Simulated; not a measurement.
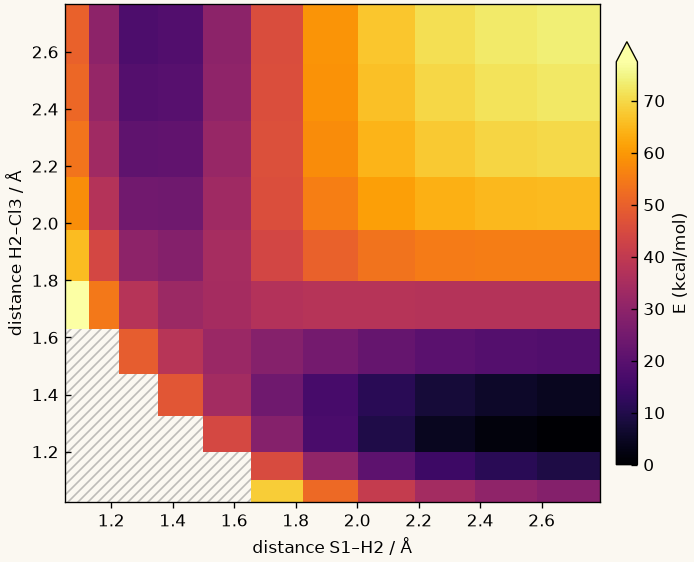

Energy landscape of the system S + HCl, spin multiplicity 3. 
- Coordinates scanned: (1) distance S1–H2; (2) distance H2–Cl3.
- Nothing is relaxed (the angle S1–H2–Cl3 is fixed at 120 degrees).
- The scan uses an 11 × 11 grid. At 19 points there is no value.
- Energies: kcal/mol, counted from the lowest grid point.
- In part of the range the unrestricted reference is strongly spin-contaminated.
- These are results of an electronic-structure code, UHF/def2-SVPD, not measurements.

Drawn: one coloured cell a grid point, one colour for all values above the top of the scale, hatched blanks where no value was computed. 

**Summarise what can be read from the map.**

The lowest grid point is at distance S1–H2 = 2.688 Å, distance H2–Cl3 = 1.261 Å. It lies in a valley that leaves the map towards separated partners. The energy also falls towards the edge at distance S1–H2 = 1.285 Å, distance H2–Cl3 = 2.664 Å (18 kcal/mol above the lowest), where a further well may lie outside the range. The highest grid point, distance S1–H2 = 1.088 Å, distance H2–Cl3 = 1.714 Å, lies 77 kcal/mol above the lowest.

The values on the grid:

| distance H2–Cl3 ↓, distance S1–H2 → | 1.088 | 1.168 | 1.285 | 1.422 | 1.574 | 1.738 | 1.912 | 2.094 | 2.285 | 2.483 | 2.688 |
| --- | --- | --- | --- | --- | --- | --- | --- | --- | --- | --- | --- |
| 2.664 | 50 | 30 | 18 | 19 | 29 | 45 | 59 | 67 | 71 | 73 | 74 |
| 2.459 | 51 | 31 | 19 | 20 | 30 | 46 | 59 | 66 | 70 | 72 | 73 |
| 2.261 | 54 | 34 | 21 | 21 | 32 | 46 | 58 | 64 | 68 | 69 | 70 |
| 2.070 | 58 | 38 | 24 | 24 | 33 | 46 | 56 | 61 | 64 | 65 | 65 |
| 1.888 | 65 | 44 | 30 | 28 | 35 | 44 | 50 | 54 | 55 | 55 | 55 |
| 1.714 | 77 | 54 | 38 | 32 | 34 | 37 | 38 | 38 | 37 | 37 | 37 |
| 1.550 | – | – | 49 | 38 | 32 | 28 | 25 | 22 | 20 | 19 | 18 |
| 1.398 | – | – | – | 48 | 34 | 24 | 17 | 11 | 8 | 6 | 4 |
| 1.261 | – | – | – | – | 44 | 28 | 17 | 9 | 5 | 2 | 0 |
| 1.144 | – | – | – | – | – | 45 | 30 | 21 | 15 | 11 | 9 |
| 1.064 | – | – | – | – | – | 68 | 52 | 41 | 34 | 30 | 28 |

The input of one point:

```yaml
crystal:
  periodic: [false, false, false]
  atoms:
    - { symbol: S, position_ang: [-2.688, 0.0, 0.0] }
    - { symbol: H, position_ang: [0.0, 0.0, 0.0] }
    - { symbol: Cl, position_ang: [0.6305, 1.092058, 0.0] }
magnetization:
  spin_polarized: true
  initial_magnetization: 2
basis:
  gaussian: { orbitals: def2-SVPD }
hamiltonian:
  xc: hf
output:
  forces: true
```

Each point was launched as `dft run input.yaml --threads 1 --pin off --max-ram 2560MiB --backend cpu --events-out ev --progress --plain --runs-dir out`. The whole map (102 points run) took 15 min on 1 thread of Intel(R) Xeon(R) Processor @ 2.70GHz, with other jobs on the host.
